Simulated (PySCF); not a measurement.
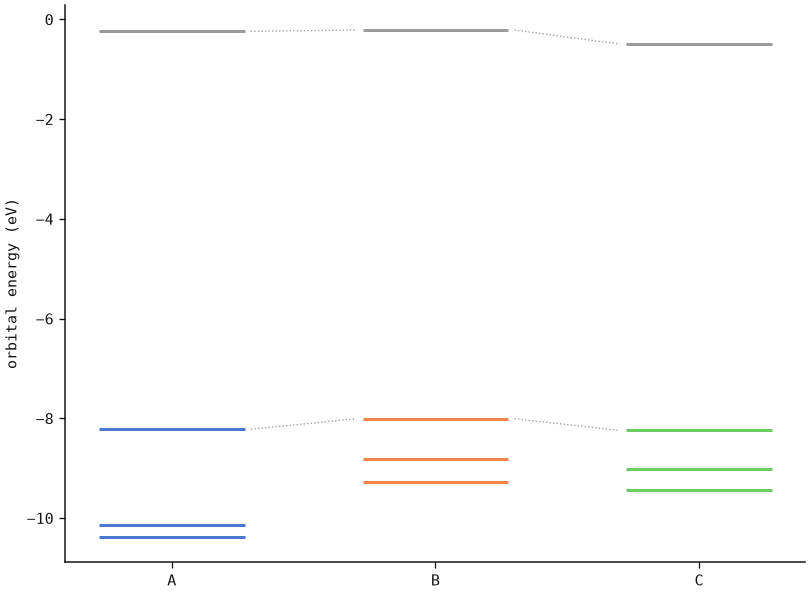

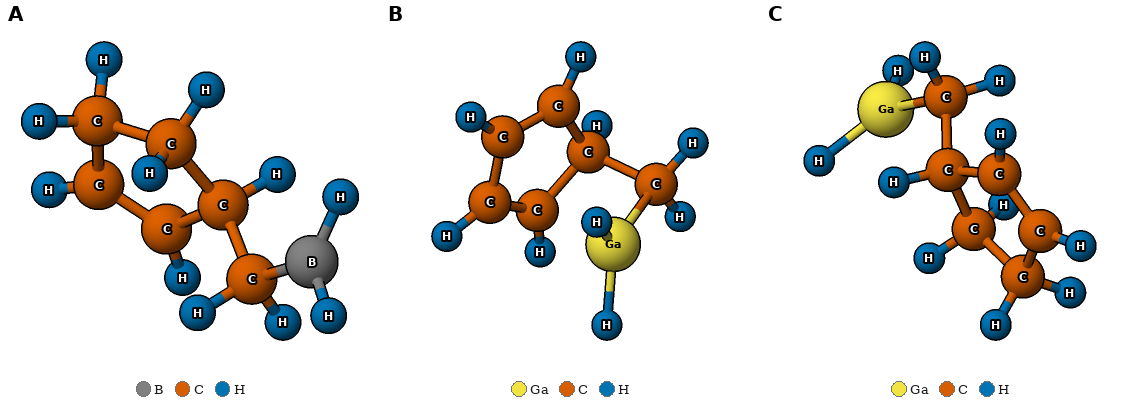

Related molecules: A is C₆H₁₁B, SMILES BC[C@H]1C=CCC1; B is C₆H₉Ga, SMILES [GaH2][CH2]C1C=CC=C1, singlet; C is C₆H₁₁Ga, SMILES [GaH2][CH2][C@@H]1C=CCC1, singlet. Frontier orbital energies, CAM-B3LYP/def2-SVPD in PySCF 2.14.0, at a GFN2-xTB geometry (no frequency check); drawn are at most three filled levels and, in grey, the LUMO with any level within 0.03 eV of it; dotted lines join the HOMOs and the LUMOs.

### What does the change do to the frontier levels?

From A to B the HOMO rises by 0.21 eV and the LUMO hardly moves, so the separation goes from 7.98 to 7.79 eV. From A to C the HOMO hardly moves and the LUMO falls by 0.26 eV, so the separation goes from 7.98 to 7.75 eV.

Limits of at least one run: one conformer of a flexible molecule; the tight-binding geometry is rougher than a DFT one and adds to the error.

Timing: 3 timed runs behind this (TDDFT CAM-B3LYP/def2-SVPD; inputs of 16 to 18 atoms) took 73 s to 2.1 min of wall time each, on one thread of Arm Neoverse V1. The hosts were shared with other jobs, which can slow a run.
